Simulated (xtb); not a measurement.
# Frequency calculation, with input and output: BN

- system: BN (boron nitride), multiplicity 3
- method: GFN2-xTB (xtb 6.7.1 later snapshot)

The geometry was optimised with GFN2-xTB.

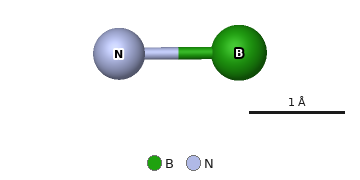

Fig. 1: The input geometry (ball-and-stick view, seen on its broad side). Bond lengths as drawn: B–N 1.27 Å.

## Key numbers

| quantity | value |
| --- | --- |
| outcome | converged |
| electrons treated | 8 |
| total energy | −3.932279 hartree |
| dispersion energy | −0.000362 hartree |
| basis functions | 8 |
| zero-point energy | 0.004266 hartree |
| dipole moment | 1.94 D |
| wavenumbers, lowest and highest | 1872 cm⁻¹ |
| hardware | 1 thread of Arm Neoverse V2, 24 GiB of memory available, shared host |
| peak memory | 0.072 GiB |

## Remarks

Settings chosen away from the usual ones: method = gfn2-xtb; task = frequencies; x = {"symmetry_threshold": 0.001}; geo = {"prev": "A"}. The record of the run, not the program, notes: no spin polarisation: high-spin states lie too high.

## Input (struc.xyz)
```
2
BN
B      0.00000000     0.00000000     0.00000000
N      0.00000000     0.00000000     1.26843000
```

## File xcontrol
```
$symmetry
   desy=0.001
$end
```

Launch command:
```bash
xtb struc.xyz --chrg 0 --uhf 2 --hess -I xcontrol -P 1 | tee run.log
```

## Log
```
* xtb version 6.7.1
   ID    Z sym.   atoms
    1    5 B      1
    2    7 N      2

           -------------------------------------------------
          |                Calculation Setup                |
           -------------------------------------------------

          program call               : xtb struc.xyz --chrg 0 --uhf 2 --hess -I xcontrol -P 1
          coordinate file            : struc.xyz
          omp threads                :                     1

           -------------------------------------------------
          |                 G F N 2 - x T B                 |
           -------------------------------------------------

      * Hamiltonian:
        H0-scaling (s, p, d)           1.850000    2.230000    2.230000
        zeta-weighting                 0.500000
      * Dispersion:
        s8                             2.700000
        a1                             0.520000
        a2                             5.000000
        s9                             5.000000
      * Repulsion:
        kExp                           1.500000    1.000000
        rExp                           1.000000
      * Coulomb:
        alpha                          2.000000
        third order                    shell-resolved
        anisotropic                    true
        a3                             3.000000
        a5                             4.000000
        cn-shift                       1.200000
        cn-exp                         4.000000
        max-rad                        5.000000

          ...................................................
          :                      SETUP                      :
          :.................................................:
          :  # basis functions                   8          :
          :  # atomic orbitals                   8          :
          :  # shells                            4          :
          :  # electrons                         8          :
          :  max. iterations                   250          :
          :  Hamiltonian                  GFN2-xTB          :
          :  restarted?                      false          :
          :  GBSA solvation                  false          :
          :  PC potential                    false          :
          :  electronic temp.          300.0000000     K    :
          :  accuracy                    1.0000000          :
          :  -> integral cutoff          0.2500000E+02      :
          :  -> integral neglect         0.1000000E-07      :
          :  -> SCF convergence          0.1000000E-05 Eh   :
          :  -> wf. convergence          0.1000000E-03 e    :
          :  Broyden damping             0.4000000          :
          :  net charge                          0          :
          :  unpaired electrons                  2          :
          ...................................................

 iter      E             dE          RMSdq      gap      omega  full diag
   1     -3.9070901 -0.390709E+01  0.173E+01    3.77       0.0  T
   2     -3.8715781  0.355120E-01  0.950E+00    3.47       1.0  T
   3     -3.9302116 -0.586335E-01  0.915E+00    4.07       1.0  T
   4     -3.9788936 -0.486820E-01  0.404E+00    4.28       1.0  T
   5     -3.9837639 -0.487032E-02  0.311E+00    4.24       1.0  T
   6     -3.9772576  0.650633E-02  0.624E+00    3.98       1.0  T
   7     -3.9767153  0.542252E-03  0.622E+00    3.97       1.0  T
   8     -3.9871315 -0.104162E-01  0.159E+00    4.11       1.0  T
   9     -3.9871783 -0.468455E-04  0.149E+00    4.13       1.0  T
  10     -3.9865602  0.618144E-03  0.203E+00    4.12       1.0  T
  11     -3.9871330 -0.572845E-03  0.155E+00    4.13       1.0  T
  12     -3.9876593 -0.526302E-03  0.102E+00    4.13       1.0  T
  13     -3.9879122 -0.252848E-03  0.561E-01    4.14       1.0  T
  14     -3.9879970 -0.847986E-04  0.302E-01    4.13       1.0  T
  15     -3.9880249 -0.278638E-04  0.114E-01    4.14       1.0  T
  16     -3.9880283 -0.345894E-05  0.668E-02    4.14       1.1  T
  17     -3.9880299 -0.154828E-05  0.134E-02    4.14       5.3  T
  18     -3.9880297  0.129986E-06  0.257E-02    4.14       2.8  T
  19     -3.9880300 -0.233978E-06  0.343E-03    4.14      20.6  T
  20     -3.9880300 -0.151974E-08  0.275E-03    4.14      25.8  T
  21     -3.9880300 -0.270300E-08  0.328E-04    4.14     215.8  T
  22     -3.9880300 -0.362324E-10  0.824E-05    4.14     858.5  T

   *** convergence criteria satisfied after 22 iterations ***

         #    Occupation            Energy/Eh            Energy/eV
      -------------------------------------------------------------
         1        2.0000           -0.5931106             -16.1394
         2        1.7228           -0.4438966             -12.0790
         3        1.7228           -0.4438966             -12.0790
         4        1.5544           -0.4431934             -12.0599
         5        1.0000           -0.3446288              -9.3778 (HOMO)
         6                         -0.1926077              -5.2411 (LUMO)
         7                         -0.1926077              -5.2411
         8                          0.6357408              17.2994
      -------------------------------------------------------------
                  HL-Gap            0.1520210 Eh            4.1367 eV
             Fermi-level           -0.3558021 Eh           -9.6819 eV

 transition dipole moment (au) for excitation:           4           5
     X       Y       Z
  -0.0000  -0.0000   1.2535  total (au/Debye):    1.253   3.186
 dE (eV)             :    2.682
 oscillator strength :  0.14600E+00

 SCC (total)                   0 d,  0 h,  0 min,  0.001 sec
 SCC setup                      ...        0 min,  0.000 sec (  3.447%)
 Dispersion                     ...        0 min,  0.000 sec (  1.195%)
 classical contributions        ...        0 min,  0.000 sec (  0.229%)
 integral evaluation            ...        0 min,  0.000 sec (  5.449%)
 iterations                     ...        0 min,  0.001 sec ( 73.933%)
 molecular gradient             ...        0 min,  0.000 sec (  6.365%)
 printout                       ...        0 min,  0.000 sec (  8.739%)

         :::::::::::::::::::::::::::::::::::::::::::::::::::::
         ::                     SUMMARY                     ::
         :::::::::::::::::::::::::::::::::::::::::::::::::::::
         :: total energy              -3.932278630631 Eh    ::
         :: gradient norm              0.000001749535 Eh/a0 ::
         :: HOMO-LUMO gap              4.136703177943 eV    ::
         ::.................................................::
         :: SCC energy                -3.988029966233 Eh    ::
         :: -> isotropic ES            0.018741189011 Eh    ::
         :: -> anisotropic ES          0.001223081567 Eh    ::
         :: -> anisotropic XC          0.002217254354 Eh    ::
         :: -> dispersion             -0.000361951283 Eh    ::
         :: repulsion energy           0.055751335602 Eh    ::
         :: add. restraining           0.000000000000 Eh    ::
         :: total charge               0.000000000934 e     ::
         :::::::::::::::::::::::::::::::::::::::::::::::::::::

           -------------------------------------------------
          |                Numerical Hessian                |
           -------------------------------------------------
step length          :   0.00500
SCC accuracy         :   0.30000
Hessian scale factor :   1.00000
frozen atoms in %    :   0.00000    0
RMS gradient         :   0.00000

writing file <hessian>, containing the non-mass-weighted Hessian matrix in atomic units (Eₕ/Bohr²).

 vibrational frequencies (cm⁻¹)
eigval :        0.00     0.00     0.00     0.00     0.00  1872.48
           -------------------------------------------------
          |                Property Printout                |
           -------------------------------------------------
Molecule has the following symmetry elements: (Cinf) (sigma)
It seems to be the Cinfv point group

    * Orbital Energies and Occupations

         #    Occupation            Energy/Eh            Energy/eV
      -------------------------------------------------------------
         1        2.0000           -0.5931106             -16.1394
         2        1.7228           -0.4438966             -12.0790
         3        1.7228           -0.4438966             -12.0790
         4        1.5543           -0.4431933             -12.0599
         5        1.0000           -0.3446288              -9.3778 (HOMO)
         6                         -0.1926078              -5.2411 (LUMO)
         7                         -0.1926078              -5.2411
         8                          0.6357408              17.2994
      -------------------------------------------------------------
                  HL-Gap            0.1520210 Eh            4.1367 eV
             Fermi-level           -0.3558021 Eh           -9.6819 eV

     #   Z          covCN         q      C6AA      α(0)
     1   5          0.841     0.260    54.781    15.572
     2   7          0.841    -0.260    27.167     7.578

 Mol. C6AA /au·bohr⁶  :        154.422917
 Mol. C8AA /au·bohr⁸  :       4930.936557
 Mol. α(0) /au        :         23.149255

Wiberg/Mayer (AO) data.
largest (>0.10) Wiberg bond orders for each atom

 ---------------------------------------------------------------------------
     #   Z sym  total        # sym  WBO       # sym  WBO       # sym  WBO
 ---------------------------------------------------------------------------
     1   5      2.129 --     2      2.129
     2   7      2.129 --     1      2.129
 ---------------------------------------------------------------------------

Topologies differ in total number of bonds
Writing topology from bond orders to xtbtopo.mol

molecular dipole:
                 x           y           z       tot (Debye)
 q only:       -0.000      -0.000      -0.624
   full:       -0.000      -0.000      -0.765       1.945
molecular quadrupole (traceless):
                xx          xy          yy          xz          yz          zz
 q only:        0.748      -0.000       0.748      -0.000      -0.000      -1.496
  q+dip:        0.399      -0.000       0.399      -0.000      -0.000      -0.799
   full:        1.192      -0.000       1.192      -0.000      -0.000      -2.384

           -------------------------------------------------
          |               Frequency Printout                |
           -------------------------------------------------
 vibrational frequencies (cm⁻¹)
eigval :        0.00     0.00     0.00     0.00     0.00  1872.48
 reduced masses (amu)
    1:     12.41    2:     12.41    3:     12.41    4:     12.00    5:     12.00    6:     12.00
 IR intensities (km·mol⁻¹)
    1:      0.00    2:      0.00    3:      0.00    4:     16.29    5:     16.29    6:    108.95
 Raman intensities (Ä⁴*amu⁻¹)
    1:      0.00    2:      0.00    3:      0.00    4:      0.00    5:      0.00    6:      0.00
 output can be read by thermo (or use thermo option).
 writing <g98.out> molden fake output.
 recommended (thermochemical) frequency scaling factor: 1.0
           -------------------------------------------------
          |             Thermodynamic Functions             |
           -------------------------------------------------

cin symmetry found (for desy threshold:  0.10E-02) used in thermo

          ...................................................
          :                      SETUP                      :
          :.................................................:
          :  # frequencies                           1      :
          :  # imaginary freq.                       0      :
          :  linear?                              true      :
          :  only rotor calc.                    false      :
          :  symmetry                              cin      :
          :  rotational number                       1      :
          :  scaling factor                  1.0000000      :
          :  rotor cutoff                   50.0000000 cm⁻¹ :
          :  imag. cutoff                  -20.0000000 cm⁻¹ :
          :.................................................:

    mode    ω/cm⁻¹     T·S(HO)/kcal·mol⁻¹    T·S(FR)/kcal·mol⁻¹   T·S(vib)
   ------------------------------------------------------------------------
   ------------------------------------------------------------------------

   temp. (K)  partition function   enthalpy   heat capacity  entropy
                                   cal/mol     cal/K/mol   cal/K/mol   J/K/mol
 298.15  VIB   1.00                    0.637      0.019      0.002
         ROT   121.                  592.485      1.987     11.512
         INT   121.                  593.122      2.007     11.514
         TR   0.378E+25             1481.212      4.968     35.564
         TOT                        2074.3347     6.9745    47.0784   196.9759

       T/K    H(0)-H(T)+PV         H(T)/Eh          T*S/Eh         G(T)/Eh
   ------------------------------------------------------------------------
    298.15    0.330566E-02    0.757149E-02    0.223685E-01   -0.147970E-01
   ------------------------------------------------------------------------

         :::::::::::::::::::::::::::::::::::::::::::::::::::::
         ::                  THERMODYNAMIC                  ::
         :::::::::::::::::::::::::::::::::::::::::::::::::::::
         :: total free energy          -3.947075588961 Eh   ::
         ::.................................................::
         :: total energy               -3.932278630633 Eh   ::
         :: zero point energy           0.004265829729 Eh   ::
         :: G(RRHO) w/o ZPVE           -0.019062788057 Eh   ::
         :: G(RRHO) contrib.           -0.014796958328 Eh   ::
         :::::::::::::::::::::::::::::::::::::::::::::::::::::

           -------------------------------------------------
          | TOTAL ENERGY               -3.932278630633 Eh   |
          | TOTAL ENTHALPY             -3.924707138100 Eh   |
          | TOTAL FREE ENERGY          -3.947075588961 Eh   |
          | GRADIENT NORM               0.000000852178 Eh/α |
          | HOMO-LUMO GAP               4.136702765109 eV   |
           -------------------------------------------------

------------------------------------------------------------------------
------------------------------------------------------------------------
 total:
 *  cpu-time:     0 d,  0 h,  0 min,  0.011 sec
 * ratio c/w:     1.000 speedup
 SCF:
 *  cpu-time:     0 d,  0 h,  0 min,  0.001 sec
 * ratio c/w:     0.999 speedup
 analytical hessian:
 *  cpu-time:     0 d,  0 h,  0 min,  0.004 sec
 * ratio c/w:     1.000 speedup
```

## File vibspectrum
```
$vibrational spectrum
#  mode     symmetry     wave number   IR intensity    selection rules
#                         cm**(-1)      (km*mol⁻¹)        IR
     1                       0.00         0.00000          -
     2                       0.00         0.00000          -
     3                       0.00         0.00000          -
     4                       0.00         0.00000          -
     5                       0.00         0.00000          -
     6        a           1872.48       108.94767         YES
$end
```

## Standard error
```
normal termination of xtb
```

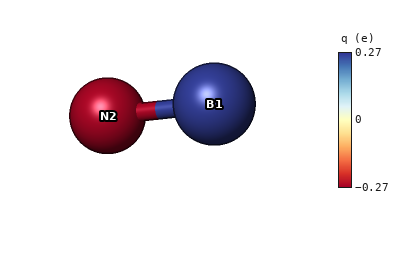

Fig. 2: Mulliken charges, as the colour of each atom (ball-and-stick view, seen at a tilt; atoms are numbered from 1 in the order of the input). By element: B +0.26 and N −0.26 e.
